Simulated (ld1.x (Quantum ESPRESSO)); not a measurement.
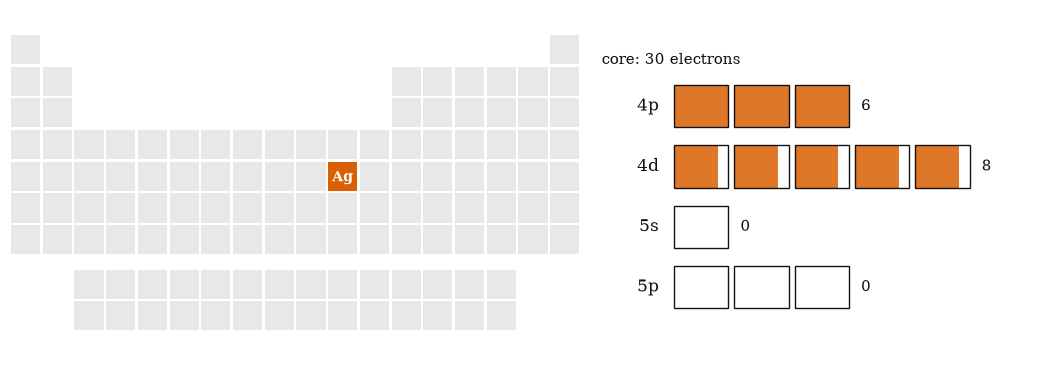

*Left, the place of silver in the periodic table; right, the valence shells of the reference configuration: a box for each of the 2l + 1 orbitals, shaded by the share of the shell that is filled, with the electron count at the right.*

Pseudopotential generation, with input and output: Ag

System: silver (Ag, Z = 47), core [Ar] 3d10 4s2, reference valence 4p6 4d8 5s0 5p0 (an ion of charge +3), valence charge 17.
Method: TM potential, PBEsol, fully relativistic, made with ld1.x (Quantum ESPRESSO) 7.5.

The input:
```
 &input
   title='Ag', zed=47., rel=2, dft='PBESOL', iswitch=3,
   config='[Kr] 4d8 5s0 5p0', rel_dist='average',
   nld=5, rlderiv=2.00, eminld=-9.0, emaxld=5.0, deld=0.04
 /
 &inputp
   pseudotype=2, tm=.true., lloc=0,
   nlcc=.true., new_core_ps=.true.,
   file_pseudopw='Ag.UPF', file_wfcaegen='ae.wfc', file_wfcncgen='nc.wfc', file_beta='beta', file_chi='chi'
 /
3
4P  2  1   6.00   0.00  1.15  1.15  0.0
4D  3  2   8.00   0.00  0.45  0.45  0.0
5S  1  0   0.00   0.00  1.85  1.85  0.0
 &test
   configts(1)='4p6 4d8 5s0 5p0'
 /
```

Command:
```bash
ld1.x < Ag.in > Ag.out
```

Log:
```
     Program LD1 v.7.5
     --------------------------- All-electron run ----------------------------

     Ag
     dirac relativistic calculation

     atomic number is 47.00
     dft =PBESOL   lsd =0 sic =0 latt =0  beta=0.20 tr2=1.0E-14
     Exchange-correlation= PBESOL
                           (   1   4  10   8   0   0   0)
     mesh =1237 r(mesh) =  99.46963 a.u. xmin = -7.00 dx = 0.01250
     1 Ry =  13.60569312 eV, c = 137.03599908

     n l j   nl                  e(Ry)          e(Ha)          e(eV)
     Spin orbit split results
     1 0 0.5 1S 1( 2.00)     -1862.5240      -931.2620    -25340.9294
     2 0 0.5 2S 1( 2.00)      -276.6635      -138.3317     -3764.1984
     2 1 0.5 2P 1( 2.00)      -257.3438      -128.6719     -3501.3401
     2 1 1.5 2P 1( 4.00)      -244.4687      -122.2344     -3326.1666
     3 0 0.5 3S 1( 2.00)       -53.0707       -26.5353      -722.0632
     3 1 0.5 3P 1( 2.00)       -45.3867       -22.6934      -617.5177
     3 1 1.5 3P 1( 4.00)       -43.1138       -21.5569      -586.5925
     4 0 0.5 4S 1( 2.00)        -9.8133        -4.9066      -133.5163
     4 1 0.5 4P 1( 2.00)        -7.3738        -3.6869      -100.3254
     4 1 1.5 4P 1( 4.00)        -6.9886        -3.4943       -95.0852
     3 2 1.5 3D 1( 4.00)       -29.5013       -14.7506      -401.3855
     3 2 2.5 3D 1( 6.00)       -29.0433       -14.5216      -395.1540
     4 2 1.5 4D 1( 3.20)        -3.2426        -1.6213       -44.1181
     4 2 2.5 4D 1( 4.80)        -3.1932        -1.5966       -43.4463
     5 0 0.5 5S 1( 0.00)        -2.3011        -1.1506       -31.3083
     5 1 0.5 5P 1( 0.00)        -1.7615        -0.8807       -23.9658
     5 1 1.5 5P 1( 0.00)        -1.7137        -0.8569       -23.3166
     Averaged results
     1 0     1S 1( 2.00)     -1862.5240      -931.2620    -25340.9294
     2 0     2S 1( 2.00)      -276.6635      -138.3317     -3764.1984
     2 1     2P 1( 6.00)      -248.7604      -124.3802     -3384.5577
     3 0     3S 1( 2.00)       -53.0707       -26.5353      -722.0632
     3 1     3P 1( 6.00)       -43.8714       -21.9357      -596.9009
     4 0     4S 1( 2.00)        -9.8133        -4.9066      -133.5163
     4 1     4P 1( 6.00)        -7.1170        -3.5585       -96.8320
     3 2     3D 1(10.00)       -29.2265       -14.6132      -397.6466
     4 2     4D 1( 8.00)        -3.2130        -1.6065       -43.7150
     5 0     5S 1( 0.00)        -2.3011        -1.1506       -31.3083
     5 1     5P 1( 0.00)        -1.7296        -0.8648       -23.5330

     final scf error:  8.7E-15 reached in  27 iterations

     Etot =  -10624.565732 Ry,   -5312.282866 Ha, -144554.580919 eV

     Ekin =   11118.716743 Ry,    5559.358371 Ha,  151277.847926 eV
     Encl =  -25647.501451 Ry,  -12823.750726 Ha, -348952.034119 eV
     Eh   =    4195.496857 Ry,    2097.748429 Ha,   57082.642735 eV
     Exc  =    -291.277881 Ry,    -145.638940 Ha,   -3963.037461 eV

     normalization and overlap integrals

     s(1S/1S) =  1.000000  <r> =   0.0311  <r2> =    0.0013  r(max) =   0.0202
     s(2S/2S) =  1.000000  <r> =   0.1346  <r2> =    0.0214  r(max) =   0.1136
     s(2P/2P) =  1.000000  <r> =   0.1141  <r2> =    0.0160  r(max) =   0.0885
     s(2P/2P) =  1.000000  <r> =   0.1192  <r2> =    0.0173  r(max) =   0.0930
     s(3S/3S) =  1.000000  <r> =   0.3685  <r2> =    0.1555  r(max) =   0.3328
     s(3P/3P) =  1.000000  <r> =   0.3602  <r2> =    0.1509  r(max) =   0.3206
     s(3P/3P) =  1.000000  <r> =   0.3711  <r2> =    0.1600  r(max) =   0.3287
     s(4S/4S) =  1.000000  <r> =   0.9057  <r2> =    0.9288  r(max) =   0.8186
     s(4P/4P) =  1.000000  <r> =   0.9668  <r2> =    1.0686  r(max) =   0.8606
     s(4P/4P) =  1.000000  <r> =   0.9962  <r2> =    1.1344  r(max) =   0.8824
     s(3D/3D) =  1.000000  <r> =   0.3438  <r2> =    0.1409  r(max) =   0.2725
     s(3D/3D) =  1.000000  <r> =   0.3473  <r2> =    0.1437  r(max) =   0.2759
     s(4D/4D) =  1.000000  <r> =   1.2405  <r2> =    1.8181  r(max) =   0.9999
     s(4D/4D) =  1.000000  <r> =   1.2539  <r2> =    1.8574  r(max) =   1.0124
     s(5S/5S) =  1.000000  <r> =   2.3236  <r2> =    6.0498  r(max) =   2.0904
     s(5P/5P) =  1.000000  <r> =   2.6738  <r2> =    8.0290  r(max) =   2.3985
     s(5P/5P) =  1.000000  <r> =   2.7401  <r2> =    8.4259  r(max) =   2.4592

     ------------------------ End of All-electron run ------------------------

     --------------------- Generating NC pseudopotential ---------------------

      Generating local pot.: lloc=0, matching radius rcloc =   1.8500

      Computing core charge for nlcc:

       r > 0.61 : true rho core
      Core charge pseudized with two Bessel functions
      Integrated core pseudo-charge :  16.53

     Fully relativistic calculation: |psi|^2

     Wfc 4P LC norm =  0.99960664 SC norm =  0.00039321 missing  0.00000015

     Wfc 4P LC norm =  0.99962602 SC norm =  0.00037343 missing  0.00000055

     Wfc 4D LC norm =  0.99975485 SC norm =  0.00024499 missing  0.00000016

     Wfc 4D LC norm =  0.99975953 SC norm =  0.00023654 missing  0.00000393

      Wfc   4P  rcut= 1.162  Using Troullier-Martins method

      Wfc   4P  rcut= 1.162  Using Troullier-Martins method

      Wfc   4D  rcut= 0.449  Using Troullier-Martins method

      Wfc   4D  rcut= 0.449  Using Troullier-Martins method

       Warning: n=3, l=2 expected 0 nodes, found 1
       Setting wfc to zero for this iteration
       (This warning will only be printed once per wavefunction)

     ------------------- End of pseudopotential generation -------------------

     --------------------------- All-electron run ----------------------------

     Ag
     dirac relativistic calculation

     atomic number is 47.00
     dft =PBESOL   lsd =0 sic =0 latt =0  beta=0.20 tr2=1.0E-14
     Exchange-correlation= PBESOL
                           (   1   4  10   8   0   0   0)
     mesh =1237 r(mesh) =  99.46963 a.u. xmin = -7.00 dx = 0.01250
     1 Ry =  13.60569312 eV, c = 137.03599908

     n l j   nl                  e(Ry)          e(Ha)          e(eV)
     Spin orbit split results
     1 0 0.5 1S 1( 2.00)     -1862.5240      -931.2620    -25340.9294
     2 0 0.5 2S 1( 2.00)      -276.6635      -138.3317     -3764.1984
     2 1 0.5 2P 1( 2.00)      -257.3438      -128.6719     -3501.3401
     2 1 1.5 2P 1( 4.00)      -244.4687      -122.2344     -3326.1666
     3 0 0.5 3S 1( 2.00)       -53.0707       -26.5353      -722.0632
     3 1 0.5 3P 1( 2.00)       -45.3867       -22.6934      -617.5177
     3 1 1.5 3P 1( 4.00)       -43.1138       -21.5569      -586.5925
     4 0 0.5 4S 1( 2.00)        -9.8133        -4.9066      -133.5163
     4 1 0.5 4P 1( 2.00)        -7.3738        -3.6869      -100.3254
     4 1 1.5 4P 1( 4.00)        -6.9886        -3.4943       -95.0852
     3 2 1.5 3D 1( 4.00)       -29.5013       -14.7506      -401.3855
     3 2 2.5 3D 1( 6.00)       -29.0433       -14.5216      -395.1540
     4 2 1.5 4D 1( 3.20)        -3.2426        -1.6213       -44.1181
     4 2 2.5 4D 1( 4.80)        -3.1932        -1.5966       -43.4463
     5 0 0.5 5S 1( 0.00)        -2.3011        -1.1506       -31.3083
     5 1 0.5 5P 1( 0.00)        -1.7615        -0.8807       -23.9658
     5 1 1.5 5P 1( 0.00)        -1.7137        -0.8569       -23.3166
     Averaged results
     1 0     1S 1( 2.00)     -1862.5240      -931.2620    -25340.9294
     2 0     2S 1( 2.00)      -276.6635      -138.3317     -3764.1984
     2 1     2P 1( 6.00)      -248.7604      -124.3802     -3384.5577
     3 0     3S 1( 2.00)       -53.0707       -26.5353      -722.0632
     3 1     3P 1( 6.00)       -43.8714       -21.9357      -596.9009
     4 0     4S 1( 2.00)        -9.8133        -4.9066      -133.5163
     4 1     4P 1( 6.00)        -7.1170        -3.5585       -96.8320
     3 2     3D 1(10.00)       -29.2265       -14.6132      -397.6466
     4 2     4D 1( 8.00)        -3.2130        -1.6065       -43.7150
     5 0     5S 1( 0.00)        -2.3011        -1.1506       -31.3083
     5 1     5P 1( 0.00)        -1.7296        -0.8648       -23.5330

     final scf error:  8.7E-15 reached in  27 iterations

     Etot =  -10624.565732 Ry,   -5312.282866 Ha, -144554.580919 eV

     Ekin =   11118.716743 Ry,    5559.358371 Ha,  151277.847926 eV
     Encl =  -25647.501451 Ry,  -12823.750726 Ha, -348952.034119 eV
     Eh   =    4195.496857 Ry,    2097.748429 Ha,   57082.642735 eV
     Exc  =    -291.277881 Ry,    -145.638940 Ha,   -3963.037461 eV

     normalization and overlap integrals

     s(1S/1S) =  1.000000  <r> =   0.0311  <r2> =    0.0013  r(max) =   0.0202
     s(2S/2S) =  1.000000  <r> =   0.1346  <r2> =    0.0214  r(max) =   0.1136
     s(2P/2P) =  1.000000  <r> =   0.1141  <r2> =    0.0160  r(max) =   0.0885
     s(2P/2P) =  1.000000  <r> =   0.1192  <r2> =    0.0173  r(max) =   0.0930
     s(3S/3S) =  1.000000  <r> =   0.3685  <r2> =    0.1555  r(max) =   0.3328
     s(3P/3P) =  1.000000  <r> =   0.3602  <r2> =    0.1509  r(max) =   0.3206
     s(3P/3P) =  1.000000  <r> =   0.3711  <r2> =    0.1600  r(max) =   0.3287
     s(4S/4S) =  1.000000  <r> =   0.9057  <r2> =    0.9288  r(max) =   0.8186
     s(4P/4P) =  1.000000  <r> =   0.9668  <r2> =    1.0686  r(max) =   0.8606
     s(4P/4P) =  1.000000  <r> =   0.9962  <r2> =    1.1344  r(max) =   0.8824
     s(3D/3D) =  1.000000  <r> =   0.3438  <r2> =    0.1409  r(max) =   0.2725
     s(3D/3D) =  1.000000  <r> =   0.3473  <r2> =    0.1437  r(max) =   0.2759
     s(4D/4D) =  1.000000  <r> =   1.2405  <r2> =    1.8181  r(max) =   0.9999
     s(4D/4D) =  1.000000  <r> =   1.2539  <r2> =    1.8574  r(max) =   1.0124
     s(5S/5S) =  1.000000  <r> =   2.3236  <r2> =    6.0498  r(max) =   2.0904
     s(5P/5P) =  1.000000  <r> =   2.6738  <r2> =    8.0290  r(max) =   2.3985
     s(5P/5P) =  1.000000  <r> =   2.7401  <r2> =    8.4259  r(max) =   2.4592

     ------------------------ End of All-electron run ------------------------

     Computing logarithmic derivative in   2.00095

       Warning: n=2, l=1 expected 0 nodes, found 1
       Setting wfc to zero for this iteration
       (This warning will only be printed once per wavefunction)

 %%%%%%%%%%%%%%%%%%%%%%%%%%%%%%%%%%%%%%%%%%%%%%%%%%%%%%%%%%%%%%%%%%%%%%%%%%%%%%
     Error in routine run_pseudo (1):
     Errors in PS-KS equation
 %%%%%%%%%%%%%%%%%%%%%%%%%%%%%%%%%%%%%%%%%%%%%%%%%%%%%%%%%%%%%%%%%%%%%%%%%%%%%%

     stopping ...
```

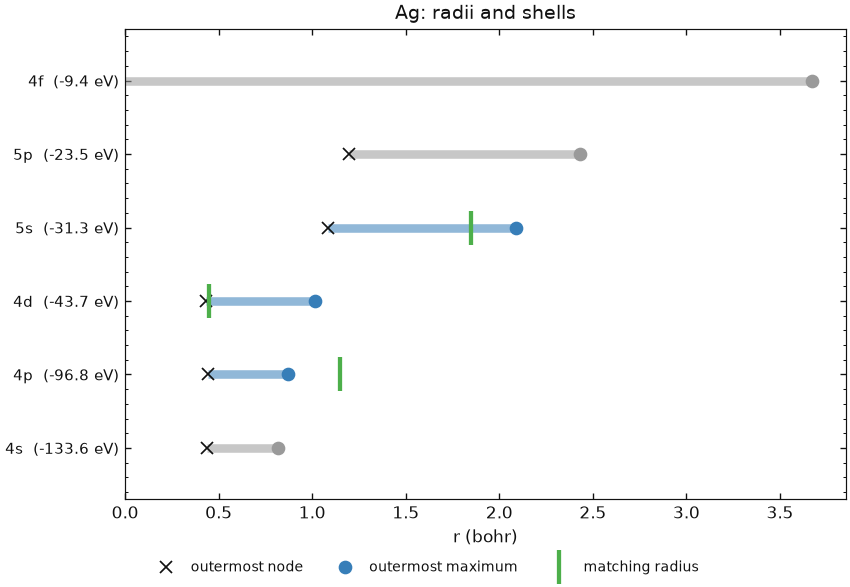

*Outer shells of the all-electron reference atom: each bar runs from the outermost node (or the nucleus) to the outermost maximum of u(r); the tick is the radius chosen for the pseudo-wave. Shells without a tick have no pseudo-wave of their own. Levels, nodes and maxima are from ld1.x, scalar-relativistic.*

- Radii against the shells: 4p: 1.15 bohr, outside the maximum; 4d: 0.45 bohr, between node and maximum; 5s: 1.85 bohr, between node and maximum.

What the run reported:

- outcome: ended with an error
- hardware: 1 CPU thread, shared host
- wall time: 3.9 s

What went wrong:

The generator stopped with the message “run_pseudo: Errors in PS-KS equation”. In words: the pseudo-atom solver did not find the valence states with the expected number of nodes, which is the usual sign of a ghost state.
